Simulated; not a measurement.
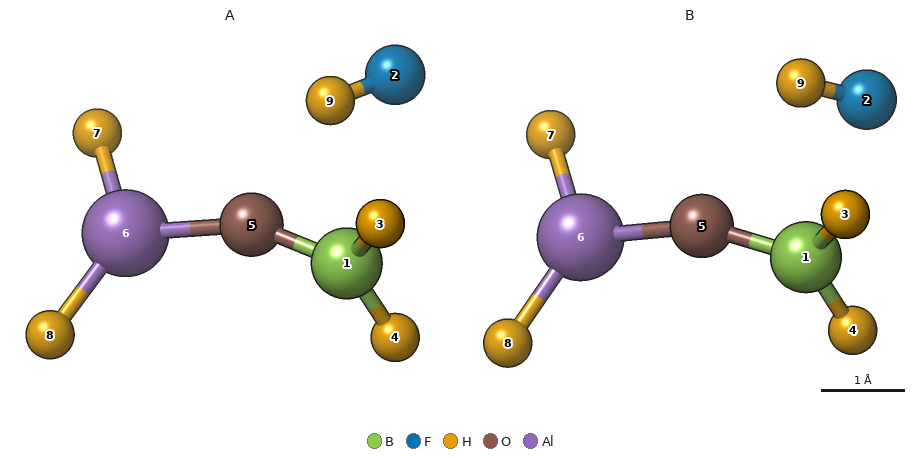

Two geometries of AlBH$_{5}$OF, drawn at one scale. One is the start of a relaxation, the other its converged end. The picture is a ball-and-stick view, seen at a tilt.

Level of theory: RKS B3LYP-D4/def2-SVP. Settings: no spin polarisation; force threshold 0.03 eV/Å; at most 50 steps.

Q: Which one is relaxed?

A: Structure A is the relaxed one. The run was meant to prepare an end point of a later path (reaction) calculation, from a guessed geometry; whether the relaxed structure still is that end point isn't judged here. After 6 accepted moves (9 points after the start) the energy has fallen by 1.17 kcal/mol. The largest force component goes from 1 to 0.016 eV/Å. The line search rejected the trial steps at points 1, 4, 8 of the run, counted from 0. The largest move after the best rigid fit is that of F2, 0.33 Å. By element the largest moves are F 0.33 Å, H 0.26 Å, O 0.16 Å, B 0.08 Å, Al 0.08 Å. Near-neighbour distances that change, for instance: B1–O5 1.381 → 1.356 Å, Al6–H7 1.579 → 1.572 Å, O5–Al6 1.719 → 1.725 Å, F2–H9 0.927 → 0.933 Å. Among other motions, groups turn about B1–O5 by about 25°, O5–Al6 by about 20°. Cost: 18 s on 2 threads of AMD EPYC 7R43 64-Core Processor (Zen 3), with other jobs on the host, peak memory 0.17 GiB.

Limits of the set-up: the start holds two separate molecules, 2.2 Å apart at their closest, whose relative position is a soft coordinate.
